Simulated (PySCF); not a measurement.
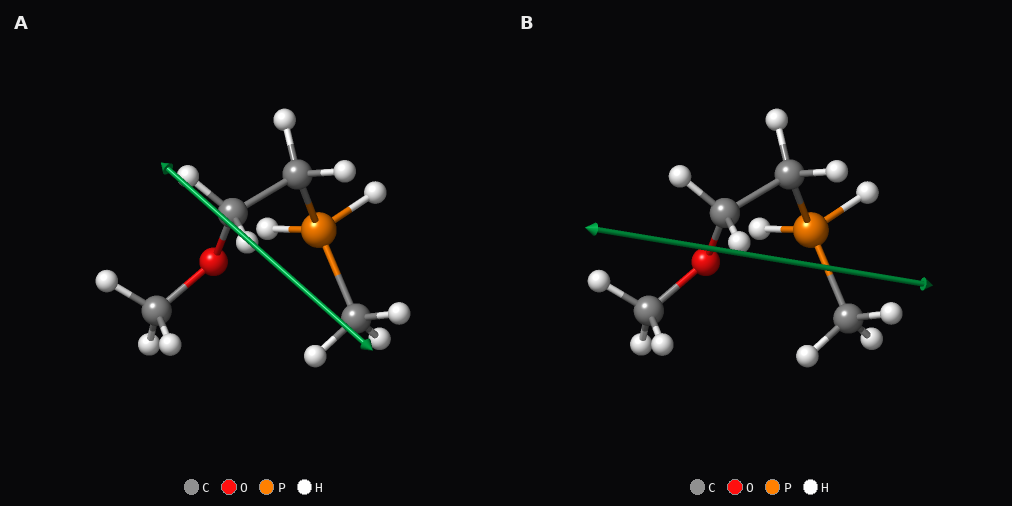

The double arrows show the directions of two transition dipoles from the ground state (lengths mean nothing). The species has charge +1 and is a spin singlet. Computed geometry: GFN2-xTB optimisation. No frequency run is at hand to confirm it as a minimum. Properties computed with TDDFT CAM-B3LYP/def2-SVPD, vertical, gas phase, core orbitals frozen in the response (PySCF 2.14.0).

Question: One belongs to singlet state 3 and one to singlet state 5. Which is which?

Answer: A: state 5, 9.06 eV (137 nm), oscillator strength 0.024, of mixed character, with the largest part HOMO → LUMO+3 (weight 0.49).
B: state 3, 8.26 eV (150 nm), oscillator strength 0.018, mainly HOMO → LUMO+1 (weight 0.53).

The geometry is semi-empirical. Around P such bond lengths and angles can be off by a tenth of an ångström or more and by several degrees, and values that hang on the shape move with them.

The TDDFT CAM-B3LYP/def2-SVPD run behind this (18 atoms in its input) took 1.9 min of wall time on one thread (processor not recorded).
